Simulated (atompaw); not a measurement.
**Pseudopotential generation, with input and output: Pt**

System: platinum (Pt, Z = 78), core [Kr] 4d10 4f14 5s2, reference valence 5p6 5d9 6s0 6p1, valence charge 16.
Method: PAW (atompaw) potential, LDA (PW92), scalar-relativistic, made with atompaw 4.2.0.5.

**Summary**

- outcome: generated
- cutoffs needed: 50 Ry and 90 Ry (the cutoffs, on a coarse ladder, from which the occupation-weighted sum of valence levels, in a spherical-Bessel basis at the reference potential, stays within 10 and 1 mRy of its value at 400 Ry); ghost states and empty shells don't enter this sum
- ghost test: no ghost state below the valence levels in the s, p, d, f channels (spherical-Bessel basis up to 400 Ry, 20 bohr box)
- lowest eigenvalue of the overlap operator S in a Bessel basis (separate test): 0.19 (d channel)
- overlap eigenvalues printed by atompaw (projector basis): 0.0141, 0.0376, 1.55, 114, 145, 764
- share of each valence orbital outside the PAW sphere: 6s 73 %, 5p 1 %, 6p 94 %, 5d 21 %
- range over which the phases arctan(r u′/u) at the test radius agree within 0.05 rad (a looser test near the poles than one of phase shifts): s: over the whole range computed; p: up to about 1.3 Ry; d: up to about 2.7 Ry
- valence energy, all-electron and PAW: −836.8321 and −836.8013 Ry
- hardware: 1 CPU thread, shared host
- wall time: 14 s

**Notes**

The PAW valence energy misses the all-electron one by 31 mRy, where the two should agree.

**The input**
```
Pt 78
LDA-PW scalarrelativistic loggrid 2001 logderivrange -6 5 276
6 6 5 4 0 0
6 0 0
6 1 1
5 2 9
0 0 0
c
c
c
c
c
v
c
c
c
v
v
c
c
v
c
2
2.15 1.80 1.45 1.30
y
3.3
n
n
y
0.05
n
custom rrkj vanderbiltortho sinc
3 0 ultrasoft
2.15
2.15
2.00
2.15
1.45
2.15
```

The lines that ask for output files, and the closing END, are left off the end of the input.

Run as:
```bash
atompaw < Pt.input > Pt.log
```

**The program's output**
```
 Completed calculations for Pt (AE)

 Exchange-correlation type: LDA, Perdew-Wang correlation

 Radial integration grid is logarithmic
 r0 =   8.7953405E-05 h =   6.8603656E-03   n =      2001 rmax =   8.0000000E+01

 Scalar relativistic calculation

 AEatom converged in  39 iterations
   nz     =  78.00
   delta  =       5.671260139290E-17

 All Electron Orbital energies:
  n  l      occupancy      energy
  1  0      2.0000000E+00 -5.7606522E+03
  2  0      2.0000000E+00 -1.0122049E+03
  3  0      2.0000000E+00 -2.3784540E+02
  4  0      2.0000000E+00 -5.1176278E+01
  5  0      2.0000000E+00 -7.6596337E+00
  6  0      0.0000000E+00 -5.4561324E-01
  2  1      6.0000000E+00 -8.7750115E+02
  3  1      6.0000000E+00 -1.9862800E+02
  4  1      6.0000000E+00 -3.8312298E+01
  5  1      6.0000000E+00 -4.2862218E+00
  6  1      1.0000000E+00 -1.4865382E-01
  3  2      1.0000000E+01 -1.5605150E+02
  4  2      1.0000000E+01 -2.2694187E+01
  5  2      9.0000000E+00 -6.1042268E-01
  4  3      1.4000000E+01 -5.3283951E+00

 Total energy
   Total                    :   -36806.09489888056851

 ---
 Completed calculations for Pt (SC)

 Exchange-correlation type: LDA, Perdew-Wang correlation

 Radial integration grid is logarithmic
 r0 =   8.7953405E-05 h =   6.8603656E-03   n =      2001 rmax =   8.0000000E+01

 Scalar relativistic calculation

 SCatom converged in   4 iterations
   nz     =  78.00
   delta  =       6.503579311865E-16

 Valence Electron Orbital energies:
  n  l      occupancy      energy
   6  0      0.0000000E+00 -5.4561323E-01
   5  1      6.0000000E+00 -4.2862218E+00
   6  1      1.0000000E+00 -1.4865382E-01
   5  2      9.0000000E+00 -6.1042268E-01

 Total energy
   Total                    :   -36806.09489888076496
   Valence                  :     -836.83211993209329

 PAW parameters:
       lmax =            2
         rc =    2.1523800368056958
        irc =         1474
   rc_shape =    1.8007382865452717
    rc_vloc =    1.4557392293265345
    rc_core =    1.3043971428522863
   Vloc: Non norm-conserving form with l= 3;e=   0.0000E+00
   Projector type: RRKJ pseudization + Vanderbilt ortho.
   Sinc^2 compensation charge shape zeroed at   1.8007E+00

 Number of basis functions     6
 No.   n  nodes  l      Energy         Cp coeff         Occ
  1    6    5    0   -0.5456132E+00  0.2975170E+02  0.0000000E+00
  2  999    6    0    0.3300000E+01  0.2004898E+00  0.0000000E+00
  3    5    3    1   -0.4286222E+01 -0.2102327E+01  0.6000000E+01
  4    6    4    1   -0.1486538E+00  0.3929650E+02  0.1000000E+01
  5    5    2    2   -0.6104227E+00 -0.5391303E+01  0.9000000E+01
  6  999    3    2    0.5000000E-01 -0.2534788E+00  0.0000000E+00

 Eigenvalues of overlap operator (in the basis of projectors):
    1        1.40742291E-02
    2        3.75592344E-02
    3        1.54979910E+00
    4        1.13508459E+02
    5        1.45290694E+02
    6        7.64062334E+02

 Orbital leakage outside PAW augmentation regions
   orb  is_core?  %out_of_sphere
   1 0    T           0.00
   2 0    T           0.00
   3 0    T          -0.00
   4 0    T           0.00
   5 0    T           0.22
   6 0    F          73.17
   2 1    T           0.00
   3 1    T           0.00
   4 1    T           0.00
   5 1    F           1.39
   6 1    F          94.11
   3 2    T           0.00
   4 2    T           0.00
   5 2    F          21.07
   4 3    T           0.01

 Summary of PAW energies
   Total valence energy     :   -836.80133457282511
   Smooth energy            :     77.11666142515855
   One center               :   -913.91799599798367
   Smooth kinetic           :     60.47513952776667
   Vloc energy              :      8.15420576206365
   Smooth exch-corr         :    -22.72885019610535
   One-center xc            :   -664.95179078199624
```

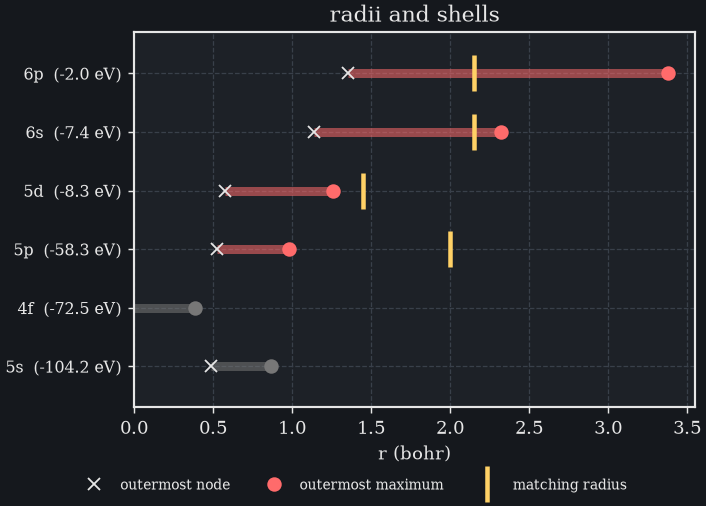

Outer shells of the all-electron reference atom: each bar runs from the outermost node (or the nucleus) to the outermost maximum of u(r); the tick is the radius chosen for the pseudo-wave. Shells without a tick have no pseudo-wave of their own. Levels, nodes and maxima are from ld1.x, scalar-relativistic.

- Radii against the shells: 5p: 2.00 bohr, outside the maximum; 5d: 1.45 bohr, outside the maximum; 6s: 2.15 bohr, between node and maximum; 6p: 2.15 bohr, between node and maximum.

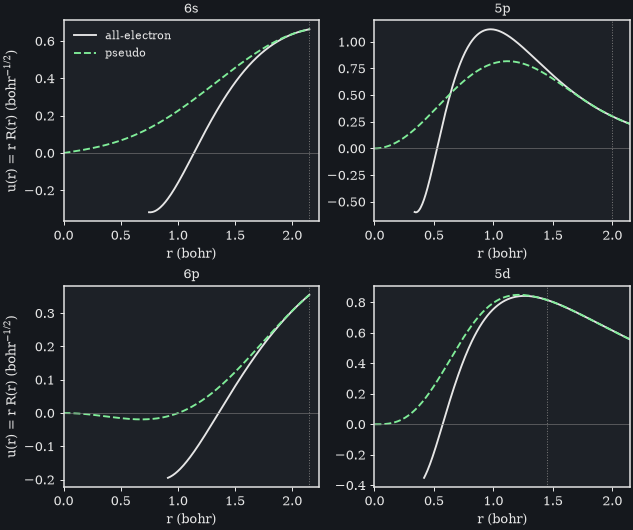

Partial waves u(r) = r R(r), all-electron (solid) and pseudo (dashed). Dotted lines mark the matching radii. The innermost oscillations of some all-electron curves aren't drawn. Pseudo-waves: 6s has no node; 5p has no node; 6p has a node at about 1.0 bohr; 5d has no node. A node in 6p is allowed, since a lower shell of the same l is also in the valence.

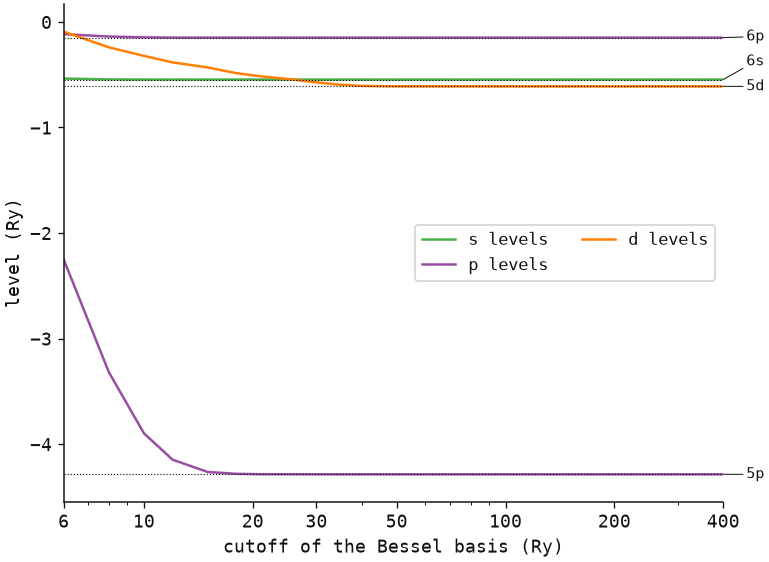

The pseudo-atom Hamiltonian at the reference potential is diagonalised in spherical Bessel functions (20 bohr box) up to the cutoff. Curves: the lowest levels of each channel that holds a bound state. Dotted lines: the all-electron valence levels.

- Ghost states: no ghost state below the valence levels in the s, p, d, f channels. The curves of the valence states settle on the dotted lines.
- All-electron valence levels: 6s: -0.55 Ry; 5p: -4.3 Ry; 6p: -0.15 Ry; 5d: -0.61 Ry.

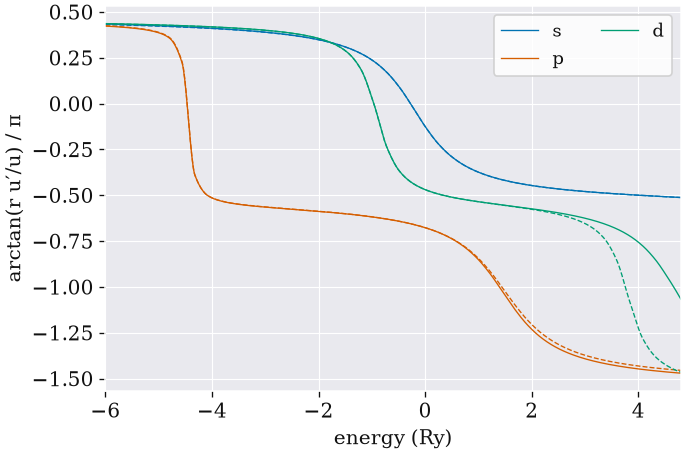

Unwrapped phase arctan(r u′/u) in units of π against energy, all-electron (solid) and pseudo (dashed); the pseudo phase is matched to the all-electron one at the reference energy. Here u = r R(r).

- Range over which the phases agree within 0.05 rad: s: over the whole range drawn; p: up to about 1.3 Ry; d: up to about 2.7 Ry.
- Ghost states: Going away from the reference energies, the phases part by more than π/2 in: d at about 4.1 Ry (above its reference energy, pseudo phase lower). Such a step is either a state that only one of the two atoms has or an ordinary level shifted in energy. The separate test gives: no ghost state below the valence levels in the s, p, d, f channels.
